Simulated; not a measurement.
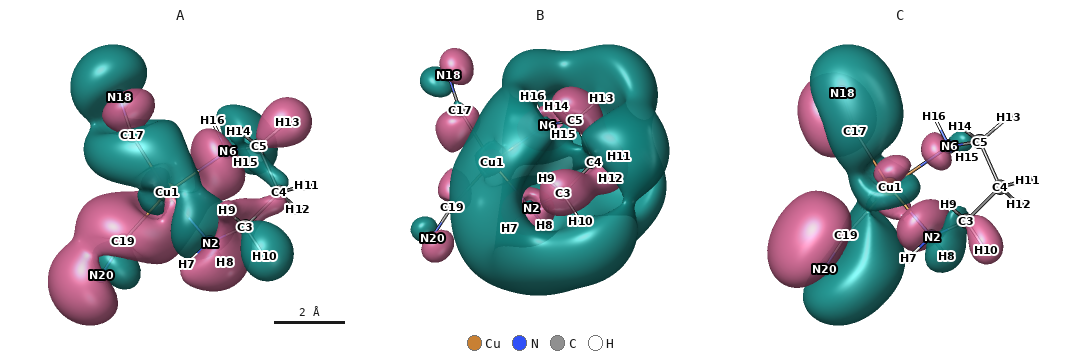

*C₅H₁₀CuN₄ (Cu(tn)(CN)2) (doublet). Three frontier orbitals at ±0.04 Å⁻³ᐟ² (teal and pink are the two phases), in no order.*

Geometry: PBE-D4/def2-SVP.

Level of theory: UKS PBE0-D4/def2-TZVP.

```xyz
20

Cu   -1.0589   -1.1114   -0.4228
N     1.0427   -1.1056   -0.1770
C     1.6368   -0.1058    0.7289
C     1.3016    1.3286    0.3168
C    -0.1782    1.7112    0.3941
N    -0.9984    1.0090   -0.6096
H     1.2257   -2.0713    0.1327
H     1.4501   -1.0471   -1.1218
H     1.2422   -0.3026    1.7480
H     2.7431   -0.2205    0.7877
H     1.8696    2.0150    0.9779
H     1.6863    1.5245   -0.7110
H    -0.2752    2.8153    0.2908
H    -0.5868    1.4484    1.3928
H    -0.7439    1.3019   -1.5644
H    -1.9999    1.2222   -0.4825
C    -2.8937   -0.9011    0.1655
N    -3.9635   -0.5122    0.4767
C    -0.9045   -2.9493   -1.0145
N    -0.5951   -4.0493   -1.3082
```

> Which picture is the HOMO−1, the HOMO and the LUMO? All are α orbitals.

C is the HOMO−1 (α) (−8.23 eV). By Hirshfeld shares it lies mainly on N20 (about 35 %), C19 (about 25 %), N18 (about 15 %), C17 (about 10 %) and Cu1 (about 10 %). A is the HOMO (α) (−7.06 eV). Its weight (Hirshfeld) is mainly on Cu1 (about 25 %), C19 (about 15 %), C17 (about 15 %), N20 (about 10 %), N18 (about 10 %) and N6 (about 5 %). B is the LUMO (α) (−0.53 eV). It lies mainly on Cu1 (about 15 %), H8 (about 10 %), H15 (about 10 %), H12 (about 5 %) and N2 (about 5 %).

> What is the gap between the highest occupied and lowest empty α orbitals?

6.53 eV between the orbital energies.

The PBE0-D4/def2-TZVP single point behind this (20 atoms in its input) needed 8.5 s of wall time on one NVIDIA H100 GPU, with 2 threads of AMD EPYC 7R13. Launch command: `dft run in.yaml --threads 2 --pin off --events-out ev --progress --plain --max-ram 32768MiB --backend cuda --devices 0, --max-vram 18GiB`. The host and GPU were shared, and the program was a development build.
